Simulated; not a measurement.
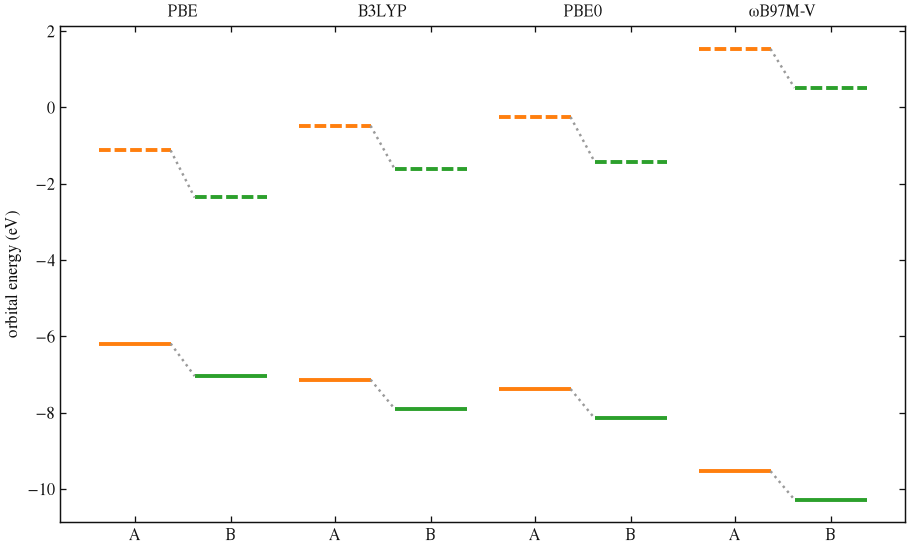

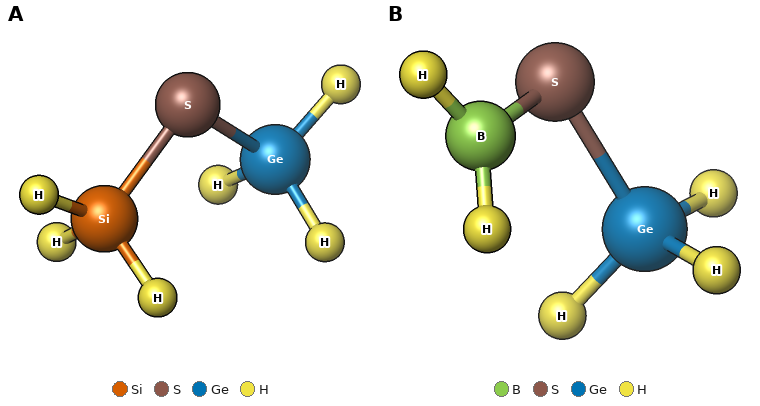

One change: A, GeSiH₆S (SMILES [SiH3][S][GeH3]), becomes B, BGeH₅S (SMILES B[S][GeH3]). SiH₃ on S is replaced by BH₂. HOMO (solid) and LUMO (dashed) computed in def2-TZVPP at PBE0-D4/def2-TZVP geometries, both minima by their frequencies, gas phase. Empty levels above zero depend strongly on the basis.

Question: What does the change do to HOMO and LUMO?

Answer: PBE: the HOMO falls by 0.85 eV, the LUMO falls by 1.24 eV, and the separation goes from 5.06 to 4.68 eV. B3LYP: the HOMO falls by 0.76 eV, the LUMO falls by 1.13 eV, and the separation goes from 6.66 to 6.29 eV. PBE0: the HOMO falls by 0.77 eV, the LUMO falls by 1.17 eV, and the separation goes from 7.13 to 6.72 eV. ωB97M-V: the HOMO falls by 0.75 eV, the LUMO falls by 1.02 eV, and the separation goes from 11.07 to 10.80 eV.

Question: Do the functionals agree on the effect?

Answer: They agree on the direction for both levels; the HOMO shift lies between −0.85 and −0.75 eV and the LUMO shift between −1.24 and −1.02 eV, while the separations themselves differ by up to 6.1 eV between functionals.
